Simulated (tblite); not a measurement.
# Run report: C2H8GaNO2, geometry relaxation

- system: C2H8GaNO2, SMILES C[N](C)[Ga]([OH])[OH]
- method: GFN2-xTB geometry optimisation, gas phase (tblite 0.8.0)

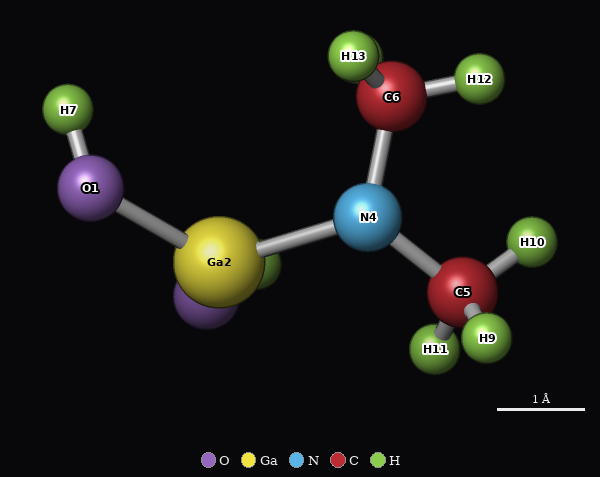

The starting structure (ball-and-stick view, seen at a tilt; atoms are numbered from 1 in the order of the input). Sticks mark near contacts. Bond lengths as drawn: C–H 1.04 to 1.07 Å, C–N 1.43 to 1.45 Å, Ga–N 1.92 Å, Ga–O 1.88 Å and H–O 0.97 to 0.98 Å.

### Results in brief

| quantity | value |
| --- | --- |
| outcome | converged |
| total energy | −562.6088 eV |
| hardware | 1 CPU thread, shared host |
| wall time | 2.9 s |
| peak memory | 0.17 GiB |

### The input
```
{"job": {"kind": "relax", "xc": "GFN2-xTB", "basis": "xTB"}, "charge": 0, "multiplicity": 1}
O     -0.436595    -1.403017     3.203949
Ga    -0.637436    -1.075460     1.361404
O     -2.401916    -1.119628     0.714501
N      0.568672     0.201153     0.585419
C      0.610364     0.216951    -0.864281
C      0.599171     1.480855     1.219763
H     -0.754707    -0.787089     3.890693
H     -2.859241    -0.359634     0.321469
H      1.511235    -0.206878    -1.155808
H      0.556180     1.208303    -1.201876
H     -0.184906    -0.349852    -1.233010
H      0.954798     2.225847     0.591868
H      1.205830     1.438588     2.062895
H     -0.377593     1.776899     1.530754
```

The first line tells a small driver script what to run in tblite; the rest is the geometry in Å.

Run as:
```bash
OMP_NUM_THREADS=1 python <driver script> task.json out
```

### What the program printed
```
step      E/eV     max force
  0    -561.31563    2.192
  1    -561.62633    1.640
  2    -561.78218    1.126
  3    -561.84590    0.752
  4    -561.87881    0.683
  5    -561.91099    0.687
  6    -561.93123    0.540
  7    -561.94564    0.313
  8    -561.95354    0.246
  9    -561.95928    0.221
 10    -561.96716    0.345
 11    -561.97950    0.435
 12    -561.99756    0.448
 13    -562.02016    0.443
 14    -562.04837    0.427
 15    -562.07592    0.436
 16    -562.09974    0.566
 17    -562.10272    1.229
 18    -562.10936    1.016
 19    -562.13043    0.233
 20    -562.13668    0.249
 21    -562.15443    0.288
 22    -562.16699    0.327
 23    -562.19149    0.310
 24    -562.20658    0.256
 25    -562.22740    0.346
 26    -562.24102    0.790
 27    -562.26588    0.518
 28    -562.28514    0.379
 29    -562.31118    0.494
 30    -562.32172    0.392
 31    -562.34352    1.731
 32    -562.37072    0.710
 33    -562.39066    0.386
 34    -562.40058    0.648
 35    -562.41639    0.681
 36    -562.43212    0.355
 37    -562.44525    0.353
 38    -562.44971    0.746
 39    -562.45906    0.268
 40    -562.46601    0.273
 41    -562.47887    0.325
 42    -562.48587    0.264
 43    -562.49324    0.180
 44    -562.49861    0.190
 45    -562.50346    0.145
 46    -562.50632    0.146
 47    -562.50893    0.187
 48    -562.51169    0.164
 49    -562.51484    0.126
 50    -562.51679    0.136
 51    -562.51841    0.173
 52    -562.52119    0.199
 53    -562.52527    0.180
 54    -562.53033    0.192
 55    -562.53524    0.175
 56    -562.53995    0.167
 57    -562.54422    0.200
 58    -562.54829    0.209
 59    -562.55094    0.219
 60    -562.55230    0.234
 61    -562.55354    0.075
 62    -562.55404    0.066
 63    -562.55555    0.100
 64    -562.55651    0.096
 65    -562.55805    0.103
 66    -562.55961    0.121
 67    -562.56196    0.150
 68    -562.56508    0.180
 69    -562.56842    0.139
 70    -562.57051    0.155
 71    -562.57182    0.094
 72    -562.57316    0.128
 73    -562.57479    0.142
 74    -562.57636    0.117
 75    -562.57734    0.073
 76    -562.57810    0.062
 77    -562.57905    0.070
 78    -562.58024    0.079
 79    -562.58148    0.078
 80    -562.58261    0.100
 81    -562.58395    0.114
 82    -562.58557    0.129
 83    -562.58735    0.161
 84    -562.58868    0.124
 85    -562.58981    0.115
 86    -562.59070    0.097
 87    -562.59181    0.065
 88    -562.59261    0.086
 89    -562.59339    0.085
 90    -562.59399    0.071
 91    -562.59442    0.046
 92    -562.59480    0.066
 93    -562.59529    0.069
 94    -562.59592    0.076
 95    -562.59675    0.081
 96    -562.59768    0.077
 97    -562.59868    0.057
 98    -562.59961    0.062
 99    -562.60026    0.048
100    -562.60075    0.065
101    -562.60124    0.088
102    -562.60181    0.079
103    -562.60255    0.045
104    -562.60298    0.053
105    -562.60329    0.048
106    -562.60354    0.049
107    -562.60390    0.048
108    -562.60445    0.043
109    -562.60510    0.046
110    -562.60569    0.048
111    -562.60621    0.044
112    -562.60658    0.044
113    -562.60677    0.055
114    -562.60690    0.031
115    -562.60699    0.018
116    -562.60706    0.027
117    -562.60712    0.033
118    -562.60722    0.036
119    -562.60735    0.031
120    -562.60752    0.019
121    -562.60769    0.026
122    -562.60780    0.042
123    -562.60788    0.039
124    -562.60794    0.032
125    -562.60804    0.028
126    -562.60819    0.037
127    -562.60836    0.042
128    -562.60852    0.032
129    -562.60861    0.025
130    -562.60868    0.021
131    -562.60873    0.016
132    -562.60876    0.015
133    -562.60878    0.010
134    -562.60879    0.009
135    -562.60880    0.007
```

### Trajectory as extended XYZ (Å, eV, eV/Å), 16 of the 28 frames kept, from step=0 to step=135
```
14
Properties=species:S:1:pos:R:3:forces:R:3 step=0 energy=-561.31563
O    -0.4366   -1.4030    3.2039   -0.2370   0.4300  -0.6410
Ga   -0.6374   -1.0755    1.3614   -1.2430   0.4950   1.3930
O    -2.4019   -1.1196    0.7145    0.5930   0.2310   0.1350
N     0.5687    0.2012    0.5854    0.4950  -1.0880  -0.1060
C     0.6104    0.2170   -0.8643   -0.3620   0.2530   1.4230
C     0.5992    1.4809    1.2198   -1.2570  -0.5920   0.2200
H    -0.7547   -0.7871    3.8907    0.1910  -0.5390  -0.7670
H    -2.8592   -0.3596    0.3215    0.4570  -0.5330   0.2010
H     1.5112   -0.2069   -1.1558    1.8480  -0.8580  -0.8090
H     0.5562    1.2083   -1.2019   -0.2100   1.3680  -0.7260
H    -0.1849   -0.3499   -1.2330   -1.3140  -0.8370  -1.0010
H     0.9548    2.2258    0.5919    0.8280   1.2540  -1.3900
H     1.2058    1.4386    2.0629    1.1900  -0.1420   1.6760
H    -0.3776    1.7769    1.5308   -0.9780   0.5580   0.3930
14
Properties=species:S:1:pos:R:3:forces:R:3 step=10 energy=-561.96716
O    -0.4571   -1.4084    3.1134    0.0060   0.0410  -0.0340
Ga   -0.7440   -0.8726    1.4775   -0.2340  -0.2380   0.0890
O    -2.3507   -1.1398    0.7869    0.0220   0.0670   0.1070
N     0.5639    0.1667    0.6038    0.0390   0.2310  -0.0680
C     0.6024    0.1971   -0.8537   -0.0030   0.0080  -0.2010
C     0.5891    1.4874    1.2479    0.0950   0.1890   0.0250
H    -0.7514   -0.8657    3.8428   -0.0120  -0.1220   0.0720
H    -2.7947   -0.4442    0.3036    0.0070  -0.1410  -0.0960
H     1.5490   -0.2329   -1.2133   -0.0790   0.0630   0.1220
H     0.5288    1.2213   -1.2326   -0.0190  -0.0780   0.0100
H    -0.2108   -0.3802   -1.3110    0.0370   0.0020   0.0580
H     1.0153    2.2237    0.5636    0.0930  -0.0570   0.0870
H     1.2157    1.4411    2.1459   -0.0330  -0.0610  -0.0870
H    -0.4018    1.8535    1.5529    0.0820   0.0960  -0.0850
14
Properties=species:S:1:pos:R:3:forces:R:3 step=20 energy=-562.13668
O    -0.4393   -1.4133    3.0894    0.1550   0.1150  -0.0030
Ga   -0.8502   -0.7438    1.5436    0.0340  -0.0010   0.0180
O    -2.4676   -1.1056    0.9703    0.0650  -0.0690  -0.0320
N     0.3940    0.3079    0.5819   -0.0170  -0.0340   0.0030
C     0.5421    0.2295   -0.8633   -0.0080   0.0050  -0.0500
C     0.6675    1.5948    1.2205    0.0490  -0.0560   0.0380
H    -0.7880   -1.1815    3.9472   -0.0910  -0.0400  -0.0630
H    -2.7321   -0.8050    0.1054   -0.1450   0.0050  -0.0830
H     1.5253   -0.1837   -1.1253    0.0520   0.0780   0.0810
H     0.4474    1.2046   -1.3465   -0.0750   0.0730   0.0660
H    -0.2012   -0.4361   -1.3117   -0.0780  -0.0150   0.0770
H     1.3247    2.2256    0.6197    0.0170  -0.2140  -0.1260
H     1.1759    1.3850    2.1632   -0.0240   0.0980   0.1280
H    -0.2447    2.1688    1.4332    0.0670   0.0560  -0.0530
14
Properties=species:S:1:pos:R:3:forces:R:3 step=25 energy=-562.22740
O    -0.3234   -1.3100    3.1167   -0.1490   0.2470  -0.1900
Ga   -0.8804   -0.7203    1.5580   -0.0110  -0.0440   0.0230
O    -2.4825   -1.1144    0.9428   -0.0070  -0.1530  -0.0950
N     0.3270    0.3440    0.6034   -0.0830  -0.0240   0.1710
C     0.5035    0.2596   -0.8411   -0.0820  -0.0150   0.2350
C     0.7159    1.6032    1.2223    0.1220  -0.0040  -0.0890
H    -0.8628   -1.3389    3.9064   -0.0540  -0.0880  -0.1060
H    -2.7947   -0.9686    0.0466    0.1190   0.0180   0.2920
H     1.5255   -0.0877   -1.0461   -0.1250  -0.0240  -0.1520
H     0.3561    1.2161   -1.3484   -0.0630   0.1140   0.0870
H    -0.2231   -0.4442   -1.2596    0.1860  -0.0810  -0.0110
H     1.4617    2.0561    0.5757    0.2820   0.1350   0.1180
H     1.1383    1.4327    2.2207   -0.0320  -0.0880  -0.2080
H    -0.1073    2.3194    1.3303   -0.1020   0.0040  -0.0740
14
Properties=species:S:1:pos:R:3:forces:R:3 step=35 energy=-562.41639
O    -0.4021   -1.0160    3.1453   -0.4430  -0.3560   0.3750
Ga   -0.9724   -0.5897    1.5611    0.0690  -0.0350   0.1640
O    -2.4349   -1.3507    0.9782    0.0150  -0.0360  -0.0710
N     0.2770    0.4062    0.6469    0.1390  -0.0420  -0.0360
C     0.4156    0.3057   -0.7884    0.0360   0.0690  -0.1360
C     0.8291    1.6307    1.1931    0.1250   0.1010  -0.0270
H    -0.9470   -1.6263    3.6633    0.2820   0.3180  -0.1970
H    -2.7935   -1.1549    0.1151   -0.0620  -0.0340   0.0250
H     1.4633    0.0750   -1.0278   -0.0610   0.1080  -0.0770
H     0.1358    1.2466   -1.2745   -0.0330  -0.0210  -0.1930
H    -0.1972   -0.5087   -1.1868   -0.0140   0.0720   0.0580
H     1.7651    1.8590    0.6668   -0.0910  -0.0390   0.1230
H     1.0588    1.4691    2.2478   -0.1090   0.0650  -0.0170
H     0.1563    2.5010    1.0873    0.1480  -0.1710   0.0080
14
Properties=species:S:1:pos:R:3:forces:R:3 step=45 energy=-562.50346
O    -0.5906   -0.9177    3.2661    0.0420   0.0570  -0.0800
Ga   -0.9567   -0.5419    1.5966    0.0750  -0.0390  -0.0170
O    -2.3050   -1.4567    0.9556   -0.0760  -0.0100  -0.0120
N     0.3470    0.4019    0.6311    0.0360  -0.0320  -0.0170
C     0.3751    0.3600   -0.8199   -0.0340  -0.0150   0.0160
C     0.9134    1.6142    1.1913    0.0060  -0.0270  -0.0340
H    -1.0074   -1.7053    3.6161   -0.0640   0.0480   0.0240
H    -2.8423   -1.2707    0.1886    0.0820  -0.0230   0.0050
H     1.4132    0.2502   -1.1604   -0.0450   0.0130   0.0700
H    -0.0353    1.2580   -1.3041   -0.0730  -0.0020   0.1250
H    -0.1852   -0.5149   -1.1577    0.0210   0.0390  -0.0440
H     1.9313    1.7325    0.8124    0.0520   0.0290  -0.0100
H     0.9577    1.5243    2.2762   -0.0430  -0.0690   0.0270
H     0.3387    2.5132    0.9358    0.0220   0.0310  -0.0540
14
Properties=species:S:1:pos:R:3:forces:R:3 step=55 energy=-562.53524
O    -0.6156   -0.8730    3.2832   -0.0100  -0.0190  -0.0110
Ga   -0.9278   -0.5527    1.5941    0.0320  -0.0230  -0.0050
O    -2.2715   -1.4761    0.9687   -0.1290  -0.0610  -0.0640
N     0.4001    0.3548    0.6271    0.0080   0.0130  -0.0530
C     0.3280    0.3898   -0.8208   -0.0480   0.0700  -0.0200
C     0.9725    1.5679    1.1846   -0.0600  -0.0250   0.0320
H    -1.1058   -1.6182    3.6350   -0.0080   0.0820   0.0340
H    -2.7716   -1.3877    0.1595    0.1130   0.0010   0.0520
H     1.3518    0.4115   -1.2104   -0.0650  -0.0150  -0.0750
H    -0.2051    1.2739   -1.1946    0.0260   0.0830  -0.0350
H    -0.1834   -0.4966   -1.2090    0.1230  -0.0060   0.1250
H     2.0305    1.6426    0.9164    0.0170  -0.1160   0.0230
H     0.8715    1.5338    2.2671    0.1220  -0.0610   0.0930
H     0.4802    2.4771    0.8268   -0.1200   0.0760  -0.0970
14
Properties=species:S:1:pos:R:3:forces:R:3 step=65 energy=-562.55805
O    -0.5874   -0.8678    3.2680    0.0230   0.0570   0.0060
Ga   -0.9075   -0.6042    1.5746    0.0010   0.0200   0.0410
O    -2.3029   -1.4846    0.9806    0.0310  -0.0190  -0.0600
N     0.4101    0.3294    0.6126    0.0370  -0.0350   0.0180
C     0.3104    0.4208   -0.8297   -0.0450   0.0050  -0.0030
C     0.9779    1.5302    1.1965    0.0120   0.0170  -0.0230
H    -1.1682   -1.4802    3.7183   -0.0300  -0.0030   0.0270
H    -2.6670   -1.4258    0.1008   -0.0160  -0.0250  -0.0020
H     1.3164    0.4948   -1.2610   -0.0560  -0.0330   0.0510
H    -0.2622    1.2984   -1.1549   -0.0270   0.0710  -0.0690
H    -0.1739   -0.4771   -1.2165    0.0370  -0.0410  -0.0570
H     2.0401    1.5860    0.9368   -0.0010  -0.0030   0.0150
H     0.8810    1.4896    2.2814    0.0330  -0.0360  -0.0170
H     0.4870    2.4375    0.8203    0.0020   0.0250   0.0720
14
Properties=species:S:1:pos:R:3:forces:R:3 step=70 energy=-562.57051
O    -0.6238   -0.7993    3.2844   -0.0420  -0.0320   0.0820
Ga   -0.8934   -0.6180    1.5709   -0.0310   0.0350   0.0140
O    -2.2406   -1.5516    0.9479    0.0150   0.0060  -0.0080
N     0.4001    0.3316    0.5914   -0.0530   0.0190  -0.0410
C     0.2812    0.4359   -0.8514   -0.0060   0.0400  -0.0030
C     0.9930    1.5052    1.2076   -0.0130  -0.0450   0.0360
H    -1.2101   -1.3796    3.7758    0.0720   0.0870  -0.1070
H    -2.6232   -1.4434    0.0812   -0.0100  -0.0520  -0.0360
H     1.2815    0.5395   -1.2870    0.0000  -0.0280   0.0410
H    -0.3117    1.3039   -1.1792   -0.0110  -0.0490   0.0400
H    -0.1699   -0.4794   -1.2456    0.0080   0.0690   0.0090
H     2.0499    1.5577    0.9268   -0.0170   0.0390   0.0100
H     0.9162    1.3991    2.2894    0.0890  -0.0110   0.0200
H     0.5048    2.4455    0.9156   -0.0010  -0.0760  -0.0570
14
Properties=species:S:1:pos:R:3:forces:R:3 step=80 energy=-562.58261
O    -0.6408   -0.7088    3.2874   -0.0360   0.0380  -0.0470
Ga   -0.9152   -0.6087    1.5655    0.0130   0.0030   0.0260
O    -2.2030   -1.6039    0.9184   -0.0430   0.0050  -0.0440
N     0.3782    0.3197    0.5848    0.0240  -0.0220  -0.0390
C     0.2427    0.4651   -0.8519    0.0290   0.0460  -0.0100
C     1.0188    1.4555    1.2203   -0.0070  -0.0270   0.0020
H    -1.2545   -1.2319    3.8012   -0.0160  -0.0410   0.0220
H    -2.5387   -1.5488    0.0254    0.0320  -0.0450   0.0670
H     1.2406    0.6207   -1.2774   -0.0300  -0.0750  -0.0340
H    -0.3796    1.3217   -1.1523   -0.0090  -0.0230   0.0420
H    -0.1827   -0.4523   -1.2715    0.0440   0.0890   0.0130
H     2.0651    1.5109    0.9024   -0.0290   0.0110  -0.0560
H     0.9990    1.3041    2.2980   -0.0090   0.0150   0.0500
H     0.5240    2.4038    0.9776    0.0370   0.0250   0.0090
14
Properties=species:S:1:pos:R:3:forces:R:3 step=90 energy=-562.59399
O    -0.7557   -0.5823    3.2873   -0.0290  -0.0300  -0.0020
Ga   -0.9513   -0.5779    1.5510    0.0340   0.0030   0.0620
O    -2.1906   -1.6445    0.9243    0.0260  -0.0060   0.0630
N     0.3823    0.3166    0.5801   -0.0070  -0.0110  -0.0260
C     0.2168    0.5063   -0.8485    0.0130   0.0040  -0.0270
C     1.0596    1.4251    1.2253    0.0090  -0.0020  -0.0210
H    -1.2877   -1.1899    3.8016   -0.0080   0.0270  -0.0290
H    -2.4450   -1.7514    0.0124   -0.0070  -0.0070  -0.0390
H     1.2023    0.6732   -1.2969   -0.0200  -0.0120   0.0060
H    -0.4241    1.3611   -1.1072    0.0310   0.0160   0.0020
H    -0.2067   -0.4011   -1.2857   -0.0260   0.0190  -0.0050
H     2.0889    1.4697    0.8569    0.0280   0.0060   0.0010
H     1.0823    1.2494    2.2998   -0.0220  -0.0100   0.0120
H     0.5828    2.3929    1.0272   -0.0230   0.0020   0.0030
14
Properties=species:S:1:pos:R:3:forces:R:3 step=100 energy=-562.60075
O    -0.8388   -0.4818    3.2943   -0.0090  -0.0530   0.0330
Ga   -0.9340   -0.5769    1.5525   -0.0060  -0.0240   0.0220
O    -2.1300   -1.7079    0.9565   -0.0090  -0.0180  -0.0430
N     0.4084    0.2817    0.5529   -0.0090   0.0620   0.0190
C     0.1989    0.5416   -0.8595    0.0100   0.0040  -0.0100
C     1.0820    1.3802    1.2216    0.0210   0.0380   0.0100
H    -1.3867   -1.0970    3.7840    0.0110   0.0460  -0.0220
H    -2.3402   -1.8726    0.0404    0.0000  -0.0180   0.0290
H     1.1744    0.6866   -1.3352   -0.0010  -0.0280  -0.0100
H    -0.4064    1.4380   -1.0518    0.0060   0.0150  -0.0050
H    -0.2854   -0.3209   -1.3221   -0.0110   0.0010  -0.0020
H     2.1014    1.4620    0.8306   -0.0130   0.0070  -0.0090
H     1.1365    1.1723    2.2900   -0.0230  -0.0300  -0.0020
H     0.5738    2.3419    1.0735    0.0340  -0.0010  -0.0110
14
Properties=species:S:1:pos:R:3:forces:R:3 step=110 energy=-562.60569
O    -0.8659   -0.4617    3.2919    0.0230   0.0280  -0.0200
Ga   -0.9383   -0.5793    1.5498   -0.0040  -0.0150  -0.0120
O    -2.0974   -1.7570    0.9691    0.0170   0.0010   0.0150
N     0.3880    0.2985    0.5452    0.0070   0.0390  -0.0090
C     0.1880    0.5718   -0.8666   -0.0100   0.0120   0.0190
C     1.0912    1.3721    1.2232    0.0230   0.0040   0.0040
H    -1.4604   -1.0332    3.7767   -0.0180  -0.0230   0.0190
H    -2.2697   -1.9988    0.0634   -0.0040  -0.0020  -0.0180
H     1.1665    0.6348   -1.3561   -0.0190  -0.0030   0.0170
H    -0.3460    1.5143   -1.0486    0.0120   0.0040  -0.0140
H    -0.3710   -0.2461   -1.3253   -0.0150  -0.0130   0.0040
H     2.0936    1.4636    0.7958    0.0360  -0.0130  -0.0120
H     1.1841    1.1241    2.2791   -0.0210  -0.0200   0.0380
H     0.5913    2.3440    1.1302   -0.0250   0.0020  -0.0300
14
Properties=species:S:1:pos:R:3:forces:R:3 step=115 energy=-562.60699
O    -0.8631   -0.4731    3.2897   -0.0050   0.0040   0.0010
Ga   -0.9313   -0.5840    1.5464   -0.0090   0.0010   0.0090
O    -2.0915   -1.7599    0.9678    0.0080  -0.0100   0.0080
N     0.3896    0.3066    0.5473   -0.0030  -0.0050   0.0020
C     0.1813    0.5773   -0.8629    0.0040  -0.0010  -0.0040
C     1.1003    1.3767    1.2227   -0.0100   0.0010  -0.0040
H    -1.4681   -1.0397    3.7693    0.0140   0.0010  -0.0040
H    -2.2792   -2.0137    0.0684    0.0090   0.0110  -0.0100
H     1.1569    0.6420   -1.3568   -0.0060  -0.0070  -0.0010
H    -0.3553    1.5182   -1.0458    0.0050   0.0060  -0.0030
H    -0.3786   -0.2439   -1.3160   -0.0030   0.0050   0.0030
H     2.1147    1.4420    0.8165    0.0010  -0.0140   0.0060
H     1.1615    1.1452    2.2861   -0.0090   0.0050  -0.0080
H     0.6166    2.3534    1.0950    0.0040   0.0020   0.0060
14
Properties=species:S:1:pos:R:3:forces:R:3 step=125 energy=-562.60804
O    -0.8625   -0.4683    3.2899   -0.0100   0.0010   0.0090
Ga   -0.9365   -0.5788    1.5477   -0.0160  -0.0200   0.0110
O    -2.0731   -1.7798    0.9712    0.0030   0.0120  -0.0200
N     0.3738    0.3169    0.5487    0.0110   0.0060  -0.0090
C     0.1758    0.5796   -0.8641    0.0020   0.0050  -0.0090
C     1.0969    1.3781    1.2236    0.0030   0.0100   0.0060
H    -1.4585   -1.0484    3.7644    0.0120   0.0010   0.0090
H    -2.2669   -2.0073    0.0654    0.0080   0.0000   0.0110
H     1.1530    0.6228   -1.3580   -0.0080  -0.0060   0.0100
H    -0.3433    1.5290   -1.0557    0.0050  -0.0080  -0.0010
H    -0.3979   -0.2359   -1.3107   -0.0020   0.0160  -0.0040
H     2.1187    1.4184    0.8328    0.0030  -0.0090   0.0020
H     1.1374    1.1565    2.2899   -0.0010  -0.0060  -0.0020
H     0.6370    2.3642    1.0826   -0.0120  -0.0030  -0.0120
14
Properties=species:S:1:pos:R:3:forces:R:3 step=135 energy=-562.60880
O    -0.8769   -0.4524    3.2926    0.0020   0.0020   0.0000
Ga   -0.9447   -0.5774    1.5510   -0.0070  -0.0020   0.0010
O    -2.0637   -1.7894    0.9665    0.0020   0.0000  -0.0010
N     0.3611    0.3200    0.5475    0.0040   0.0020  -0.0030
C     0.1680    0.5889   -0.8648   -0.0010   0.0000  -0.0030
C     1.0959    1.3727    1.2227    0.0030   0.0030   0.0030
H    -1.4502   -1.0453    3.7787    0.0010   0.0010   0.0000
H    -2.2241   -2.0354    0.0594   -0.0010   0.0000  -0.0030
H     1.1457    0.6056   -1.3589   -0.0020  -0.0030  -0.0020
H    -0.3244    1.5526   -1.0541    0.0010  -0.0010   0.0060
H    -0.4294   -0.2075   -1.3136   -0.0010  -0.0020   0.0000
H     2.1220    1.3925    0.8416    0.0020   0.0010   0.0010
H     1.1225    1.1580    2.2907    0.0000   0.0000   0.0020
H     0.6520    2.3642    1.0684   -0.0020   0.0010   0.0000
```

Hardware used: one thread of Arm Neoverse N1. The machine was shared with other jobs.
